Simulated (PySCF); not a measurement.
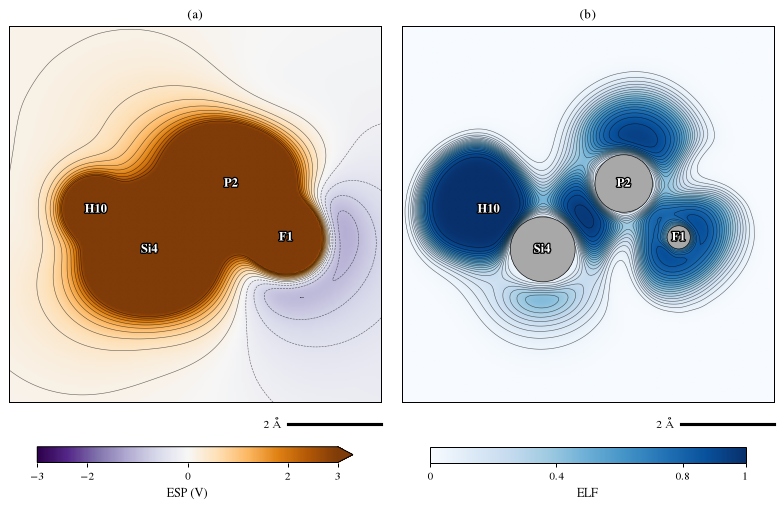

*FH6PSi2 (SMILES FP([SiH3])[SiH3]). (a) molecular electrostatic potential; (b) ELF on the plane of atoms P2, Si4 and H10. Grey discs cover the atomic cores in the ELF map.*

Geometry: GFN2-xTB.

Theory: PySCF, PBE0/pcSseg-1, SCF density, gas phase, non-relativistic.

The calculation's input:

```
{"job": {"kind": "nmr", "xc": "PBE0", "basis": "pcSseg-1"}, "charge": 0, "multiplicity": 1}
F      0.368803     1.070601    -1.836525
P     -0.058449    -0.401330    -1.200380
Si    -1.732352     0.349339     0.105030
Si     1.661188    -0.564411     0.242842
H     -1.314416     1.371248     1.068670
H     -2.227036    -0.834447     0.804566
H     -2.750808     0.898934    -0.788777
H      2.880761    -0.613610    -0.562552
H      1.748207     0.549318     1.191495
H      1.432984    -1.820987     0.953104
```

Run with:

```sh
OMP_NUM_THREADS=1 python probes_run.py task.json out
```

Q: What does the map show?

A:
- Atoms in the plane: F, P, Si and H.
- P–F (1.66 Å): the ELF peaks at about 0.80 in the valence shell of F, 0.6 Å from its nucleus, and is about 0.65 at the midpoint.
- Si–P (2.25 Å): the ELF peaks at about 0.95 between the atoms, as expected for a shared electron pair.
- Si–H (1.46 Å): the ELF climbs to about 1 towards the hydrogen, as it does in any bond to H.
- The ELF also peaks beside F1 and P2, away from the bonds: lone-pair regions.
- Outside the dense part of the molecule the potential is most negative (−1.1 V) near F1.

Timing: the PBE0/pcSseg-1 NMR shielding run behind this (10 atoms in its input) needed 13 s on one thread of Arm Neoverse V1, with a peak memory of 0.56 GiB. The host was shared with other jobs, which can slow a run.
